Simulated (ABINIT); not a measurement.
## Phonons q calculation, with input and output: Al$_{2}$P (part 1 of 2)

- system: Al$_{2}$P (C2/m, 3 atoms in the cell)
- method: Kohn-Sham DFT of a periodic cell, PBE with D2, unnamed-code PAW PBE default generated set, frozen core, no spin polarisation (ABINIT 10.8.3)

The structure was made by swapping elements on the sites of another compound; it need not be a known phase.

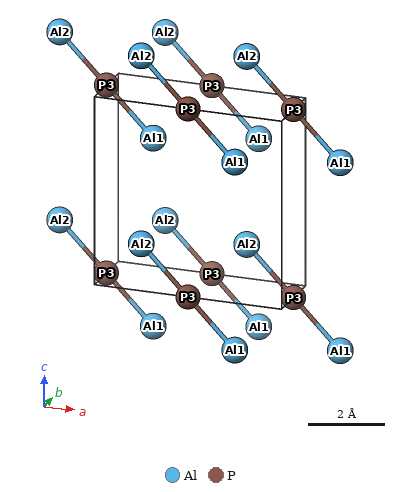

**Figure 1.** The structure as given in the input (ball-and-stick view of the cell 2 times as large as that of the calculation, set on its symmetry axes, seen slightly off an axis; atoms are numbered from 1 in the order of the input). An atom can appear more than once, as a periodic image. Near neighbours in the periodic cell (some may lie outside the picture): Al has 1 P at 1.87 Å; P has 2 Al at 1.87 Å.

**Input**
```
# Datasets
ndtset 2

# Pseudopotentials
pp_dirpath "./"
pseudos "Al.GGA_PBE-dft.xml, P.GGA_PBE-dft.xml"

# Structure
acell 3*1.0
rprim
     4.7640790799    -3.2045374688     0.0000000000
     4.7640790799     3.2045374688     0.0000000000
    -0.9132290848     0.0000000000     9.4842982400
ntypat 2
znucl 13 15
natom 3
typat 1 1 2
chkprim 0
chksymtnons 0
tolsym 1.0e-6
xred
            3/4            3/4            3/4
            1/4            1/4            1/4
            1/2            1/2            0.0

# Plane-wave basis
ecut 419.055348 eV
pawecutdg 30.8
pawxcdev 0
pawovlp -1

# k points
ngkpt 8 8 4
nshiftk 1
shiftk 0.0 0.0 0.0

# Exchange and correlation
ixc 11
vdw_xc 5

# Bands and occupations
nband 14
occopt 3
tsmear 0.05 eV

# SCF cycle
nstep 80

# Output
prteig 0
prtebands 0
prtwf 0
prtden 0
prtpot 0

# Dataset 1: ground state
kptopt1 1
tolvrs1 1.0e-11
prtwf1 1
tolwfr1 1.0e-14
nbdbuf1 4
nline1 6

# Dataset 2: atomic displacements at q = 0.0 0.0 0.5
rfphon2 1
rfatpol2 1 3
rfdir2 1 1 1
getwfk2 1
kptopt2 3
nqpt2 1
qpt2 0.0 0.0 1/2
tolvrs2 1.0e-9
```

Hardware: 1 thread of Arm Neoverse V1, 24 GiB of memory available, shared host.

Launch command:
```bash
abinit run.abi > log 2>&1
```

**What the program printed**
```
.Version 10.8.3 of ABINIT
 DATASET    1 : space group C2/m (# 12); Bravais mC (1-face-center monocl.)
================================================================================
 Values of the parameters that define the memory need for DATASET  1.
     intxc =       0    ionmov =       0      iscf =      17    lmnmax =      18
     lnmax =       6     mgfft =      36  mpssoang =       3    mqgrid =    3001
     natom =       3  nloc_mem =       2    nspden =       1   nspinor =       1
    nsppol =       1      nsym =       4    n1xccc =       1    ntypat =       2
    occopt =       3   xclevel =       2
       mpw =         850          nfft =       20736          nkpt =          78
 PAW method is used; the additional fine FFT grid is defined by:
   mgfftf=        48    nfftf =     43200
================================================================================
================================================================================

 DATASET    2 : space group C2/m (# 12); Bravais mC (1-face-center monocl.)
================================================================================
 Values of the parameters that define the memory need for DATASET  2 (RF).
     intxc =       0      iscf =       7    lmnmax =      18     lnmax =       6
     mgfft =      36  mpssoang =       3    mqgrid =    3001     natom =       3
  nloc_mem =       2    nspden =       1   nspinor =       1    nsppol =       1
      nsym =       4    n1xccc =       1    ntypat =       2    occopt =       3
   xclevel =       2
      nfft =       20736          nkpt =         256
================================================================================
================================================================================

--------------------------------------------------------------------------------
------------- Echo of variables that govern the present computation ------------
--------------------------------------------------------------------------------
 -outvars: echo values of preprocessed input variables --------
            acell      1.0000000000E+00  1.0000000000E+00  1.0000000000E+00 Bohr
              amu      2.69815390E+01  3.09737620E+01
          chkprim           0
      chksymtnons           0
             ecut      1.54000000E+01 Hartree
           getwfk1          0
           getwfk2          1
             iscf1         17
             iscf2          7
                       outvar_i_n : Printing only first  50 k-points.
              ixc          11
           jdtset        1    2
                       outvar_i_n : Printing only first  50 k-points.
           kptopt1          1
           kptopt2          3
         kptrlatt        8    0    0      0    8    0      0    0    4
          kptrlen      3.81126542E+01
            natom           3
            nband1         14
            nband2         14
           nbdbuf1          4
           nbdbuf2          2
           ndtset           2
            ngfft          24      24      36
          ngfftdg1         30      30      48
          ngfftdg2         30      30      50
             nkpt1         78
             nkpt2        256
            nline1          6
            nline2          4
             nqpt1          0
             nqpt2          1
            nstep          80
             nsym           4
           ntypat           2
                       prtocc : prtvol=0, do not print more k-points.
                       prtocc : prtvol=0, do not print more k-points.
           occopt           3
        optdriver1          0
        optdriver2          1
        pawecutdg      3.08000000E+01 Hartree
          pawovlp     -1.0000000000E+00
         pawxcdev           0
           prtden           0
        prtebands           0
           prteig           0
            prtwf1          1
            prtwf2          0
              qpt1     0.00000000E+00  0.00000000E+00  0.00000000E+00
              qpt2     0.00000000E+00  0.00000000E+00  5.00000000E-01
           rfphon1          0
           rfphon2          1
            rprim      4.7640790799E+00 -3.2045374688E+00  0.0000000000E+00
                       4.7640790799E+00  3.2045374688E+00  0.0000000000E+00
                      -9.1322908480E-01  0.0000000000E+00  9.4842982400E+00
          spgroup          12
           tolsym      1.00000000E-06
           tolvrs1     1.00000000E-11
           tolvrs2     1.00000000E-09
           tolwfr1     1.00000000E-14
           tolwfr2     0.00000000E+00
           tsmear      1.83746611E-03 Hartree
            typat      1  1  2
           useylm           1
           vdw_xc           5
                       outvars : Printing only first  50 k-points.
           xangst      3.4191181027E+00  0.0000000000E+00  3.7641558650E+00
                       1.1397060342E+00  0.0000000000E+00  1.2547186217E+00
                       2.5210420783E+00  0.0000000000E+00  0.0000000000E+00
            xcart      6.4611968063E+00  0.0000000000E+00  7.1132236800E+00
                       2.1537322688E+00  0.0000000000E+00  2.3710745600E+00
                       4.7640790799E+00  0.0000000000E+00  0.0000000000E+00
             xred      7.5000000000E-01  7.5000000000E-01  7.5000000000E-01
                       2.5000000000E-01  2.5000000000E-01  2.5000000000E-01
                       5.0000000000E-01  5.0000000000E-01  0.0000000000E+00
            znucl       13.00000   15.00000

================================================================================

 chkinp: Checking input parameters for consistency, jdtset=   1.

 chkinp: Checking input parameters for consistency, jdtset=   2.

================================================================================
== DATASET  1 ==================================================================

--- !DatasetInfo
iteration_state: {dtset: 1, }
dimensions: {natom: 3, nkpt: 78, mband: 14, nsppol: 1, nspinor: 1, nspden: 1, mpw: 850, }
cutoff_energies: {ecut:  15.4, pawecutdg:  30.8, }
electrons: {nelect:   1.10000000E+01, charge:   0.00000000E+00, occopt:   3.00000000E+00, tsmear:   1.83746611E-03, }
meta: {optdriver: 0, ionmov: 0, optcell: 0, iscf: 17, paral_kgb: 0, }
...

 Exchange-correlation functional for the present dataset will be:
  GGA: Perdew-Burke-Ernzerhof functional - ixc=11
  J.P.Perdew, K.Burke, M.Ernzerhof, PRL 77, 3865 (1996)

 Real(R)+Recip(G) space primitive vectors, cartesian coordinates (Bohr,Bohr^-1):
 R(1)=  4.7640791 -3.2045375  0.0000000  G(1)=  0.1049521 -0.1560288  0.0101057
 R(2)=  4.7640791  3.2045375  0.0000000  G(2)=  0.1049521  0.1560288  0.0101057
 R(3)= -0.9132291  0.0000000  9.4842982  G(3)=  0.0000000  0.0000000  0.1054374
 Unit cell volume ucvol=  2.8958730E+02 bohr^3
 Angles (23,13,12)=  9.45614308E+01  9.45614308E+01  6.78531621E+01 degrees

 Coarse grid specifications (used for wave-functions):

 getcut: wavevector=  0.0000  0.0000  0.0000  ngfft=  24  24  36
         ecut(hartree)=     15.400   => boxcut(ratio)=   2.13904

 Fine grid specifications (used for densities):

 getcut: wavevector=  0.0000  0.0000  0.0000  ngfft=  30  30  48
         ecut(hartree)=     30.800   => boxcut(ratio)=   2.01663

--- Pseudopotential description ------------------------------------------------
- pspini: atom type   1  psp file is ./Al.GGA_PBE-dft.xml
 Pseudopotential format is: paw10
 basis_size (lnmax)=  5 (lmn_size= 13), orbitals=   0   0   1   1   2
 Spheres core radius: rc_sph= 2.63805767
 Shapefunction is NUMERIC type: directly read from atomic data file
 Radius for shape functions =  2.63805767
 Compensation charge density is not taken into account in XC energy/potential

- pspini: atom type   2  psp file is ./P.GGA_PBE-dft.xml
 Pseudopotential format is: paw10
 basis_size (lnmax)=  6 (lmn_size= 18), orbitals=   0   0   1   1   2   2
 Spheres core radius: rc_sph= 2.62860904
 Shapefunction is NUMERIC type: directly read from atomic data file
 Radius for shape functions =  2.62860904
 Compensation charge density is not taken into account in XC energy/potential

   3.91266217E+02                                ecore*ucvol(ha*bohr**3)
--------------------------------------------------------------------------------

================================================================================

--- !BeginCycle
iteration_state: {dtset: 1, }
solver: {iscf: 17, nstep: 80, nline: 6, wfoptalg: 10, }
tolerances: {tolwfr: 1.00E-14, tolvrs: 1.00E-11, }
...

     iter   Etot(hartree)      deltaE(h)  residm     nres2
 ETOT  1  -10.710741333599    -1.071E+01 2.495E-01 3.374E+00
 ETOT  2  -10.748380193002    -3.764E-02 3.233E-05 3.411E-01
 ETOT  3  -10.745320825245     3.059E-03 2.052E-04 1.111E-02
 ETOT  4  -10.745382751214    -6.193E-05 4.692E-06 5.669E-04
 ETOT  5  -10.745383213940    -4.627E-07 3.656E-08 4.636E-05
 ETOT  6  -10.745382286196     9.277E-07 7.721E-08 8.706E-06
 ETOT  7  -10.745382278688     7.508E-09 3.194E-09 8.728E-07
 ETOT  8  -10.745382276512     2.176E-09 1.499E-10 1.543E-08
 ETOT  9  -10.745382276578    -6.593E-11 2.252E-12 4.845E-09
 ETOT 10  -10.745382276550     2.831E-11 1.228E-12 5.210E-11
 ETOT 11  -10.745382276550    -9.237E-14 5.866E-14 1.082E-11
 ETOT 12  -10.745382276550     2.132E-13 9.973E-15 4.828E-13

 At SCF step   12  max residual=  9.97E-15 < tolwfr=  1.00E-14 AND nres2   =  4.83E-13 < tolvrs=  1.00E-11 =>converged.

 Cartesian components of stress tensor (hartree/bohr^3)
  sigma(1 1)= -3.41427156E-03  sigma(3 2)=  0.00000000E+00
  sigma(2 2)= -5.62045534E-04  sigma(3 1)=  2.23832777E-03
  sigma(3 3)= -2.24805654E-03  sigma(2 1)=  0.00000000E+00

--- !ResultsGS
iteration_state: {dtset: 1, }
comment   : Summary of ground state results
lattice_vectors:
- [  4.7640791,  -3.2045375,   0.0000000, ]
- [  4.7640791,   3.2045375,   0.0000000, ]
- [ -0.9132291,   0.0000000,   9.4842982, ]
lattice_lengths: [   5.74156,    5.74156,    9.52816, ]
lattice_angles: [ 94.561,  94.561,  67.853, ] # degrees, (23, 13, 12)
lattice_volume:   2.8958730E+02
convergence: {deltae:  2.132E-13, res2:  4.828E-13, residm:  9.973E-15, diffor: null, }
etotal    :  -1.07453823E+01
entropy   :   0.00000000E+00
fermie    :   2.45776312E-01
cartesian_stress_tensor: # hartree/bohr^3
- [ -3.41427156E-03,   0.00000000E+00,   2.23832777E-03, ]
- [  0.00000000E+00,  -5.62045534E-04,   0.00000000E+00, ]
- [  2.23832777E-03,   0.00000000E+00,  -2.24805654E-03, ]
pressure_GPa:   6.1042E+01
xred      :
- [  7.5000E-01,   7.5000E-01,   7.5000E-01, Al]
- [  2.5000E-01,   2.5000E-01,   2.5000E-01, Al]
- [  5.0000E-01,   5.0000E-01,   0.0000E+00,  P]
cartesian_forces: # hartree/bohr
- [  1.39213113E-01,  -6.00121911E-18,  -1.68128522E-01, ]
- [ -1.39213113E-01,   6.00121911E-18,   1.68128522E-01, ]
- [ -0.00000000E+00,  -0.00000000E+00,  -0.00000000E+00, ]
force_length_stats: {min:   0.00000000E+00, max:   2.18283052E-01, mean:   1.45522035E-01, }
...

 Integrated electronic density in atomic spheres:
 ------------------------------------------------
 Atom  Sphere_radius  Integrated_density
    1        2.63806          2.88312505
    2        2.63806          2.88312505
    3        2.62861          5.73531114

================================================================================

 ----iterations are completed or convergence reached----

 Mean square residual over all n,k,spin=   55.745E-16; max=  99.733E-16
 reduced coordinates (array xred) for    3 atoms
       0.750000000000      0.750000000000      0.750000000000
       0.250000000000      0.250000000000      0.250000000000
       0.500000000000      0.500000000000      0.000000000000
 rms dE/dt=  9.2424E-01; max dE/dt=  1.7217E+00; dE/dt below (all hartree)
    1      -0.663222280224     -0.663222280224      1.721714507685
    2       0.663222280224      0.663222280224     -1.721714507685
    3       0.000000000000      0.000000000000      0.000000000000

 cartesian coordinates (angstrom) at end:
    1      3.41911810270718     0.00000000000000     3.76415586495793
    2      1.13970603423573     0.00000000000000     1.25471862165264
    3      2.52104207831251     0.00000000000000     0.00000000000000

 cartesian forces (hartree/bohr) at end:
    1      0.13921311319590    -0.00000000000000    -0.16812852183452
    2     -0.13921311319590     0.00000000000000     0.16812852183452
    3     -0.00000000000000    -0.00000000000000    -0.00000000000000
 frms,max,avg= 1.0289962E-01 1.6812852E-01   0.000E+00  0.000E+00  0.000E+00 h/b

 cartesian forces (eV/Angstrom) at end:
    1      7.15862610520359    -0.00000000000000    -8.64551620033286
    2     -7.15862610520359     0.00000000000000     8.64551620033286
    3     -0.00000000000000    -0.00000000000000    -0.00000000000000
 frms,max,avg= 5.2913111E+00 8.6455162E+00   0.000E+00  0.000E+00  0.000E+00 e/A
 length scales=  1.000000000000  1.000000000000  1.000000000000 bohr
              =  0.529177210544  0.529177210544  0.529177210544 angstroms
 Fermi (or HOMO) energy (hartree) =   0.24578   Average Vxc (hartree)=  -0.38926
 Eigenvalues (hartree) for nkpt=  78  k points:
 kpt#   1, nband= 14, wtk=  0.00391, kpt=  0.0000  0.0000  0.0000 (reduced coord)
  -0.33585   -0.05949    0.01536    0.21570    0.21993    0.33563    0.36789    0.47803
   0.48121    0.49887    0.57408    0.58857    0.59770    0.61277
      occupation numbers for kpt#   1
   2.00000    2.00000    2.00000    2.00000    2.00000    0.00000    0.00000    0.00000
   0.00000    0.00000    0.00000    0.00000    0.00000    0.00000
 prteigrs : prtvol=0 or 1, do not print more k-points.

--- !EnergyTerms
iteration_state     : {dtset: 1, }
comment             : Components of total free energy in Hartree
kinetic             :  4.99376208329790E+00
hartree             :  1.65011156984817E+00
xc                  : -5.44208607288858E+00
Ewald energy        : -1.14869156849639E+01
psp_core            :  1.35111662594224E+00
local_psp           : -5.07634630545405E+00
PAW spherical_terms :  3.30141864898093E+00
VdWaals_dft_d       : -3.62709187783178E-02
internal            : -1.07452100540156E+01
'-kT*entropy'       : -1.72309400091395E-04
total_energy        : -1.07453823634157E+01
total_energy_eV     : -2.92396749851657E+02
...

--- !EnergyTermsDC
iteration_state     : {dtset: 1, }
comment             : '"Double-counting" decomposition of free energy'
band_energy         :  1.64517249131731E-01
Ewald energy        : -1.14869156849639E+01
psp_core            :  1.35111662594224E+00
xc_dc               : -2.39737479739784E+00
PAW spherical_terms :  1.65971755891644E+00
VdWaals_dft_d       : -3.62709187783178E-02
internal            : -1.07452099671497E+01
'-kT*entropy'       : -1.72309400091395E-04
total_energy_dc     : -1.07453822765497E+01
total_energy_dc_eV  : -2.92396747487914E+02
...
```

Timing: the ABINIT run behind this took 16 min (wall time) on one thread of Arm Neoverse V1. The machine was shared with other jobs.
